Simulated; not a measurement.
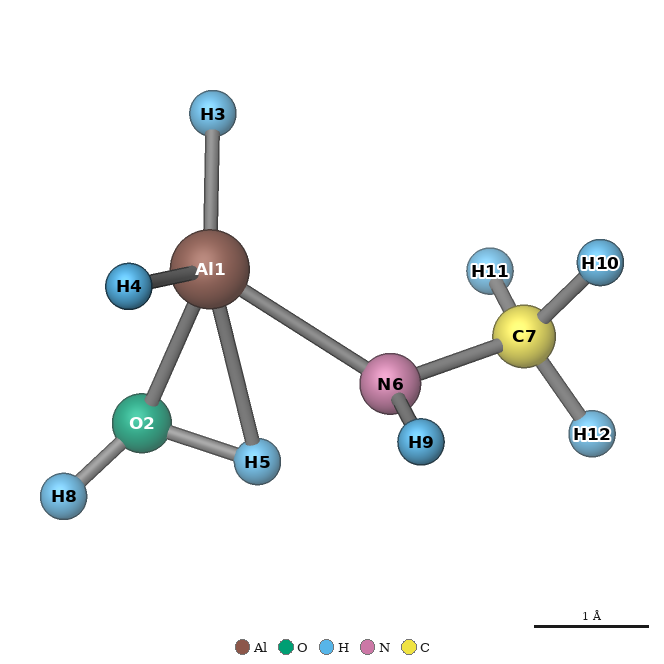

Source: calculation with the program.

Orthographic view. Atoms fade into the background with distance from the viewer. Geometry: start.

Give the geometry as a Z-matrix, atoms in numerical order, with these reference atoms: 2 to 1; 3 to 1, 2; 4 to 1, 3, 2; 5 to 2, 1, 3; 6 to 1, 3, 4; 7 to 6, 5, 2; 8 to 2, 5, 6; 9 to 6, 7, 5; 10 to 7, 6, 9; 11 to 7, 10, 6; 12 to 7, 11, 10.

```
Al 
O    1   1.833
H    1   1.593   2   110.2
H    1   1.601   3   122.7   2  -128.7
H    2   1.089   1    79.8   3   115.7
N    1   1.890   3   114.1   4  -142.9
C    6   1.453   5   119.7   2  -113.1
H    2   0.963   5   115.3   6  -132.7
H    6   1.019   7   110.3   5   132.3
H    7   1.105   6   113.1   9   -59.4
H    7   1.101  10   106.7   6   120.9
H    7   1.105  11   107.2  10  -114.7
```

Time and hardware: the PBE0-D4/def2-SVP run behind this (12 atoms in its input) took 5.4 min of wall time on 4 threads of Intel Xeon at 2.5 GHz. The host was shared, so the time is rough. The program was a development build.
